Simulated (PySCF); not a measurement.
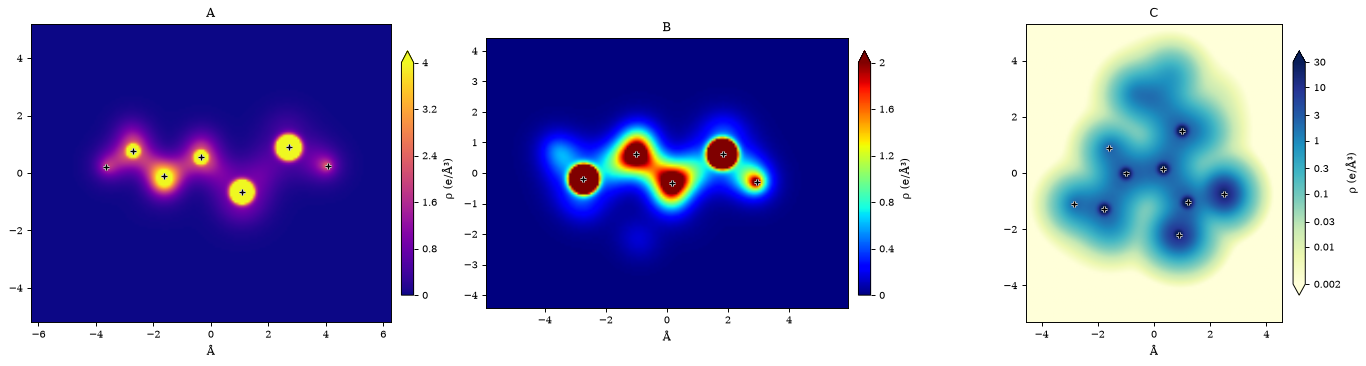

The electron density of 3 systems, each on a plane through atoms (crosses mark nuclei in the plane).

These are results of PySCF, PBE0/pcSseg-1, SCF density, gas phase, non-relativistic, not measurements.

System 1: C7H11FO (SMILES C/C=C(\C(=O)F)C(C)C), the plane of atoms C4, C3 and C7. Geometry: PBE0-D3(BJ)/def2-SVP.

```xyz
20

C     2.6370    0.2953   -0.7990
C     1.1543    0.1420   -0.7585
C     0.3206    0.3274    0.2875
C     0.8942    0.7367    1.5859
O     2.0375    0.8652    1.8873
F    -0.0600    0.9909    2.5065
C    -1.1789    0.1120    0.2130
C    -1.5738   -1.1720    0.9494
C    -1.7307    0.1133   -1.2056
H     3.0058    0.2536   -1.8325
H     2.9665    1.2324   -0.3283
H     3.1297   -0.5065   -0.2243
H     0.6819   -0.1624   -1.6979
H    -1.6413    0.9551    0.7533
H    -2.6674   -1.2995    0.9507
H    -1.1285   -2.0510    0.4565
H    -1.2372   -1.1586    1.9957
H    -1.4335    1.0160   -1.7606
H    -2.8299    0.0783   -1.1802
H    -1.3945   -0.7667   -1.7776
```

System 2: C3H11FSi2, the plane of atoms C3, Si4 and H11. Geometry: GFN2-xTB.

```xyz
17

F     0.5896   -2.0739   -0.4184
C    -0.4662   -1.4794    0.2435
C    -0.5324    0.0037   -0.0583
Si   -2.2018    0.7261    0.5234
C     0.6399    0.7591    0.5732
Si    2.3758    0.1827    0.0207
H    -1.3649   -2.0072   -0.0924
H    -0.3054   -1.6672    1.3098
H    -0.4582    0.1086   -1.1465
H    -2.2403    2.1418    0.1610
H    -3.3012    0.0051   -0.1202
H    -2.3027    0.5774    1.9764
H     0.5641    0.6913    1.6614
H     0.5345    1.8182    0.3277
H     3.3043    1.2674    0.3640
H     2.7825   -1.0212    0.7402
H     2.3755   -0.0205   -1.4261
```

System 3: C6H18NPSi, the plane of atoms P4, Si5 and H17. Geometry: PBE0-D3(BJ)/def2-SVP.

```
atom    x (Å)    y (Å)    z (Å)
   C  -2.9722  -0.3013   0.5986
   C  -1.5416  -0.4587   0.0961
   C  -0.8289  -1.6160   0.7892
   P  -0.5659   1.1272   0.3741
  Si  -1.7183   2.5420  -0.9573
   C   0.8738   0.8630  -0.8073
   N   1.8892  -0.0076  -0.2589
   C   2.7895  -0.5024  -1.2699
   C   2.5861   0.5692   0.8634
   H  -3.5391   0.4544   0.0320
   H  -2.9890  -0.0046   1.6601
   H  -3.5155  -1.2560   0.5108
   H  -1.5627  -0.6511  -0.9921
   H  -0.8219  -1.4676   1.8815
   H  -1.3479  -2.5665   0.5810
   H   0.2161  -1.6964   0.4567
   H  -2.9454   3.0323  -0.2612
   H  -2.1257   1.9043  -2.2535
   H  -0.8424   3.7167  -1.2583
   H   0.4967   0.4132  -1.7410
   H   1.2780   1.8678  -1.0764
   H   3.3883   0.3012  -1.7557
   H   3.4931  -1.2220  -0.8237
   H   2.2261  -1.0265  -2.0574
   H   3.1943   1.4596   0.5834
   H   1.8640   0.8830   1.6321
   H   3.2611  -0.1762   1.3107
```

Which map belongs to which system?

Answer. Panel A is system 3, C6H18NPSi: the plane holds P, Si, C, N and H. C–N (1.44 Å): ρ is about 2 e/Å³ halfway. Panel B is system 2, C3H11FSi2: the plane holds C, Si and H. C–C (1.53 Å): ρ is about 1.6 e/Å³ halfway. Panel C is system 1, C7H11FO: the plane holds C, O, F and H. C–O (1.19 Å): ρ at the midpoint is about 3.5 e/Å³.

Run times: 3 timed runs behind this (PBE0/pcSseg-1 NMR shielding; inputs of 17 to 27 atoms) took 22 to 42 s of wall time each, on one thread of AMD EPYC 9R45 or Intel Xeon 6975P-C. The hosts were shared with other jobs, which can slow a run.
